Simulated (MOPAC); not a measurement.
# GaSiH4OF (SMILES [OH][GaH][SiH2]F): PM6-D3H4

Aim: the vertical ionisation energy of GaSiH4OF at PM6-D3H4, from 2 runs. 

Program for the calculation: MOPAC 23.2.5.

13 further runs of the same task are left out: 13 set aside as unsound or not needed.

## 1. Starting point

GaSiH4OF has 8 atoms, charge 0, and is taken as a singlet. As SMILES, `[OH][GaH][SiH2]F`. Geometry: optimised at PM6-D3H4. This is one conformer, not always the lowest.

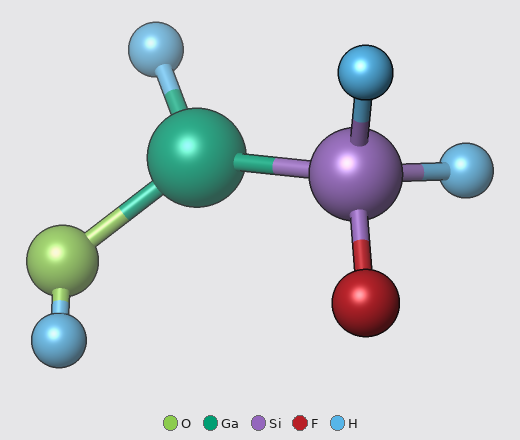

Viewed from a chosen angle; oxygen green, gallium teal, silicon purple, fluorine red, hydrogen blue.

## 2. Vibrational wavenumbers at PM6-D3H4

File calc.mop:

```
PM6-D3H4 FORCE THERMO(298,398,100) AUX(PRECISION=9) THREADS=1
FGaH4OSi frequencies

O     -2.148754 +1     0.832966 +1     0.510418 +1
Ga    -0.334527 +1     0.846552 +1     0.312353 +1
Si     0.966394 +1    -0.555047 +1    -0.304872 +1
F      0.270171 +1    -1.948628 +1    -0.691269 +1
H     -2.664450 +1     0.053483 +1     0.305688 +1
H     -0.035434 +1     2.263755 +1     0.756578 +1
H      1.946347 +1    -0.863730 +1     0.769268 +1
H      1.685806 +1    -0.097710 +1    -1.522515 +1
```

Launch:

```sh
$ mopac calc.mop
```

calc.out:

```text
MOPAC v23.2.5
PM6-D3H4 CALCULATION RESULTS
[...]
           Empirical Formula: H4 O Ga Si F  =     8 atoms
      MOLECULAR POINT GROUP   :   Cs
[...]
 DIPOLE           X         Y         Z       TOTAL
 POINT-CHG.     4.275    -0.584     0.008     4.315
 HYBRID        -2.081     0.708    -0.003     2.199
 SUM            2.194     0.124     0.005     2.197
          GRADIENT NORM =   0.08829
[...]
          ZERO POINT ENERGY      23.629 KCAL/MOL
[...]
 FREQUENCY            57.84         Si3 -- F 4         +24.9% (449.0%)      0.0%
[...]
 FREQUENCY            81.36         O 1 -- Ga2         +68.7% (414.5%)      1.5%
[...]
 FREQUENCY          2124.33         Si3 -- H 8         +49.8% ( 70.4%)     97.4%
[...]
 FREQUENCY          2128.47         Si3 -- H 7         +49.8% ( 71.1%)     98.5%
[...]
 FREQUENCY          2309.84         Ga2 -- H 6         +99.9% (100.0%)    100.0%
[...]
 FREQUENCY          2459.40         O 1 -- H 5         +99.5% ( 99.9%)     97.8%
[...]
   TEMP. (K)   PARTITION FUNCTION   H.O.F.    ENTHALPY  HEAT CAPACITY ENTROPY
                                   KCAL/MOL   CAL/MOLE    CAL/K/MOL  CAL/K/MOL
 298.00  VIB.     0.4430D+02                  2460.5732    16.2588    15.7903
         ROT.     0.1546D+06                   888.2803     2.9808    26.7255
         INT.     0.6850D+07                  3348.8535    19.2396    42.5158
         TRA.     0.1548D+28                  1480.4672     4.9680    40.6509
         TOT.                     -190.922    4829.3207    24.2076    83.1667
 298.00  VIB.     0.4430D+02                  2460.5732    16.2588    15.7903
         ROT.     0.1546D+06                   888.2803     2.9808    26.7255
[...]
           FORCE CONSTANT IN CARTESIAN COORDINATES (Millidynes/A)
    ATOM   CHEMICAL       X               Y               Z
   NUMBER   SYMBOL  FORCE CONSTANT  FORCE CONSTANT  FORCE CONSTANT
      1       O        5.059207        2.362136        0.258013
      2      Ga        5.672929        4.527845        0.775563
      3      Si        4.353148        5.368624        4.108225
      4       F        0.776358        2.893399        0.241154
      5       H        1.652728        2.179867        0.156030
      6       H        0.333508        3.043623        0.108315
      7       H        1.069905        0.301510        1.797870
      8       H        1.067082        0.301024        1.801179
[...]
 * JOB ENDED NORMALLY *
[...]
```

Run time: 0.14 s. Hardware: 1 thread of Arm Neoverse V1, shared host.

## 3. The doublet cation: a single-point energy at PM6-D3H4

File run.mop:

```
PM6-D3H4 CHARGE=1 UHF 1SCF DISP AUX(PRECISION=6) T=10M THREADS=1
job FGaH4OSi

O     -2.148754 +1     0.832966 +1     0.510418 +1
Ga    -0.334527 +1     0.846552 +1     0.312353 +1
Si     0.966394 +1    -0.555047 +1    -0.304872 +1
F      0.270171 +1    -1.948628 +1    -0.691269 +1
H     -2.664450 +1     0.053483 +1     0.305688 +1
H     -0.035434 +1     2.263755 +1     0.756578 +1
H      1.946347 +1    -0.863730 +1     0.769268 +1
H      1.685806 +1    -0.097710 +1    -1.522515 +1
```

Launch:

```sh
$ mopac run.mop
```

run.out:

```text
MOPAC v23.2.5
PM6-D3H4 CALCULATION RESULTS
[...]
           Empirical Formula: H4 O Ga Si F  =     8 atoms
      MOLECULAR POINT GROUP   :   Cs
[...]
     SCF FIELD WAS ACHIEVED
[...]
                              SUM =         42.59804 KCAL/MOL = FINAL HEAT OF FORMATION
          TOTAL ENERGY            =       -944.00356 EV
          ELECTRONIC ENERGY       =      -2050.82322 EV
          CORE-CORE REPULSION     =       1106.81966 EV
          COSMO AREA              =        120.80 SQUARE ANGSTROMS
          COSMO VOLUME            =        108.98 CUBIC ANGSTROMS
          IONIZATION POTENTIAL    =         15.989398 EV
          ALPHA SOMO LUMO (EV)    =        -16.216 -6.914
          BETA  SOMO LUMO (EV)    =        -15.989 -9.928
          NO. OF ALPHA ELECTRONS  =         12
          NO. OF BETA  ELECTRONS  =         11
          MOLECULAR WEIGHT        =        136.8499         POINT GROUP:  Cs
[...]
                             CARTESIAN COORDINATES
   1    O       -2.148754000     0.832966000     0.510418000
   2   Ga       -0.334527000     0.846552000     0.312353000
   3   Si        0.966394000    -0.555047000    -0.304872000
   4    F        0.270171000    -1.948628000    -0.691269000
   5    H       -2.664450000     0.053483000     0.305688000
   6    H       -0.035434000     2.263755000     0.756578000
   7    H        1.946347000    -0.863730000     0.769268000
   8    H        1.685806000    -0.097710000    -1.522515000
           Empirical Formula: H4 O Ga Si F  =     8 atoms
      MOLECULAR POINT GROUP   :   Cs
[...]
              NET ATOMIC CHARGES AND DIPOLE CONTRIBUTIONS
  ATOM NO.   TYPE          CHARGE      No. of ELECS.   s-Pop       p-Pop       d-Pop
    1          O          -0.335214        6.3352     1.76247     4.57274
    2         Ga           0.105639        2.8944     1.34645     1.54791
    3         Si           0.907271        3.0927     1.09840     1.26128     0.73305
    4          F          -0.332608        7.3326     1.93305     5.39956
    5          H           0.350506        0.6495     0.64949
    6          H           0.234908        0.7651     0.76509
    7          H           0.034764        0.9652     0.96524
    8          H           0.034734        0.9653     0.96527
 DIPOLE           X         Y         Z       TOTAL
 POINT-CHG.     4.010     1.525     0.055     4.291
 HYBRID        -2.119    -0.489     0.075     2.176
 SUM            1.891     1.037     0.130     2.161
[...]
                    (S**2)  =    0.769682
[...]
 * JOB ENDED NORMALLY *
[...]
```

It took 0.04 s on 1 thread of Arm Neoverse V1, shared host.

## 4. Outcome

Level: PM6-D3H4.

| quantity | value |
| --- | --- |
| run 2, PM6-D3H4: heat of formation | -190.9 kcal/mol |
| run 2, PM6-D3H4: lowest harmonic wavenumber | 58 cm⁻¹ |
| run 2, PM6-D3H4: highest harmonic wavenumber | 2459 cm⁻¹ |
| run 2, PM6-D3H4: zero-point energy | 98.9 kJ/mol |
| doublet cation: total energy | -34.69149 Eh |
| doublet cation: HOMO energy (over α and β) | -15.99 eV |
| doublet cation: LUMO energy (over α and β) | -9.93 eV |
| doublet cation: dispersion energy | -1.58 kJ/mol |
| doublet cation: heat of formation | 42.6 kcal/mol |
| doublet cation: ⟨S²⟩ | 0.770 |
| vertical ionisation energy (to the doublet cation) | 10.126 eV |

What this shows: Removing an electron at fixed nuclei costs 10.13 eV (977 kJ/mol). All 18 modes (run 2, PM6-D3H4) are real, so the shape is a minimum at this level.
